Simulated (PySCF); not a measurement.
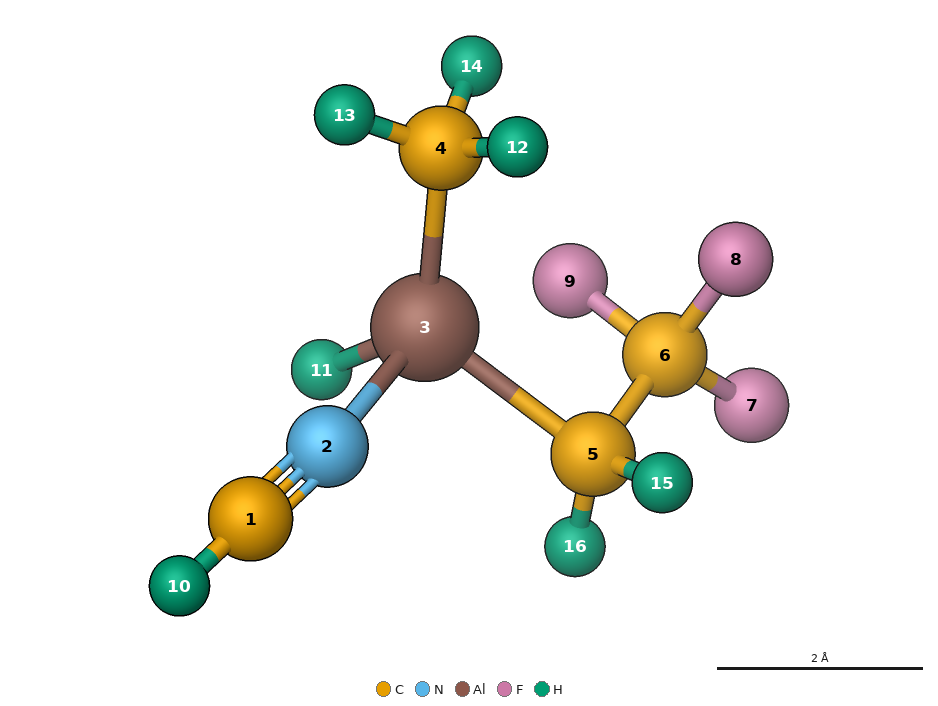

Orthographic view with a scale bar. The computed structure is the end point of a GFN2-xTB optimisation. No frequency run is at hand to confirm it as a minimum.

Give an XYZ file in the frame of the picture: x to the right, y up, z towards the viewer, origin at the mean of the atomic positions.

```xyz
16
C4H7AlF3N
C   -2.33  -1.70   1.58
N   -1.58  -1.00   1.10
Al  -0.63   0.16  -0.23
C   -0.47   1.91   0.69
C    1.01  -1.07  -0.32
C    1.71  -0.10  -1.19
F    2.56  -0.60  -2.12
F    2.40   0.83  -0.52
F    0.79   0.62  -1.93
H   -3.03  -2.36   2.04
H   -1.64  -0.25  -1.34
H    0.27   1.93   1.50
H   -1.41   2.24   1.14
H   -0.17   2.71   0.00
H    1.69  -1.35   0.49
H    0.83  -1.97  -0.92
```

The TDDFT wB97X-D/def2-SVPD run behind this (16 atoms in its input) took 1.9 min on one thread of Intel Xeon at 2.7 GHz, with a peak memory of 1.1 GiB. The host was shared with other jobs.
